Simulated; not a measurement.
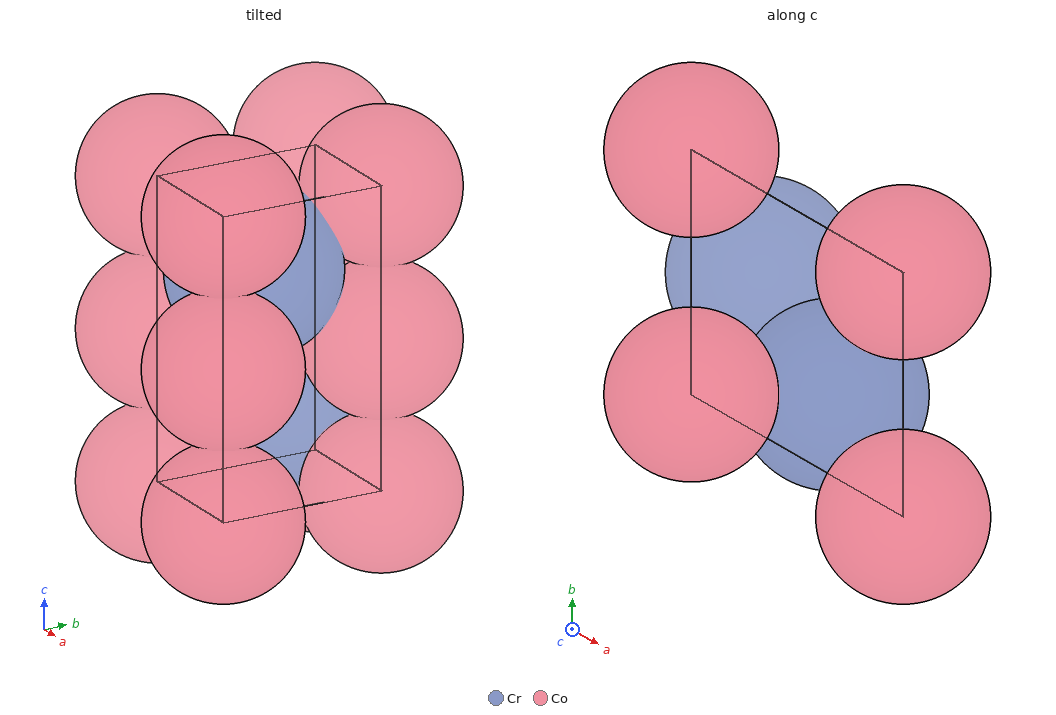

Shown here is a space-filling view of the crystal, taken slightly off an axis and along the c axis. The edges of the conventional unit cell are marked. Cell: a = 3.49 Å, b = 3.49 Å, c = 4.73 Å, α = 90.00°, β = 90.00°, γ = 120.00°.

Origin of the cell: a structure type filled with these elements by a generator (whether the compound takes this form wasn't checked). Earlier steps of the study, as a rule a relaxation of our own, may have changed the cell and positions, so they can lie some per cent off the listed ones. A calculation with the program used it as input.

Q: Explain the picture.

A: This is CrCo. It belongs to space group P6_3/mmc (No. 194) and has a primitive hexagonal lattice. The arrangement is known as nickel arsenide (NiAs) type. Cell content: 2 Cr, 2 Co, that is 2 formula units. Each Cr has six Co at about 2.3 Å. Co sits among six Cr and two Co in a distorted cubic arrangement (about 2.3 Å to Cr, 2.4 Å to Co).

Method used: DFT PBE, scalar-relativistic, plane waves, PAW. It ran with a cutoff energy of 420 eV, 18×18×10 k-mesh, Gaussian smearing of 0.1 eV, no spin polarisation (a spin-restricted run, not always the ground state).

Q: What does the calculation say: metal or gapped?

A: A metal: bands cross the Fermi level.

Q: State the Bader charges by element.

A: Cr +0.68 e; Co -0.68 e.

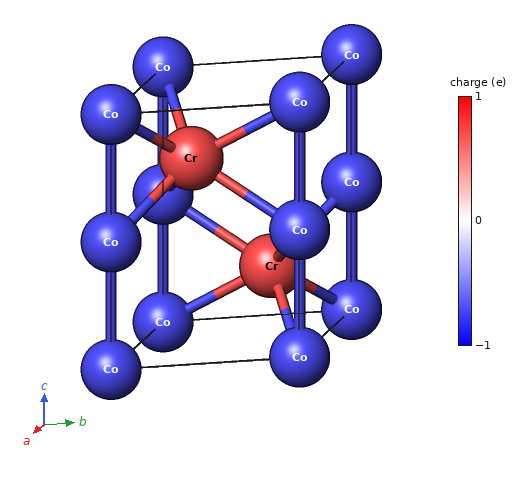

The atoms coloured by those charges. The run's cell of 4 atoms is drawn.

Q: Do the forces and the stress vanish for this geometry?

A: Yes. All forces vanish to within 0.01 eV/Å. The pressure is 0.0 GPa, close to zero.

Timing: the PBE single point behind this (4 atoms in its input) took 2.4 min on one thread of Intel Xeon Platinum 8259CL (Skylake/Cascade Lake), with a peak memory of 0.72 GiB. Command: `dft run input.yaml --threads 1 --pin off --max-ram 2560MiB --backend cpu --events-out ev --progress --plain --runs-dir out`. The host was shared, so the time is rough. The program was a development build.
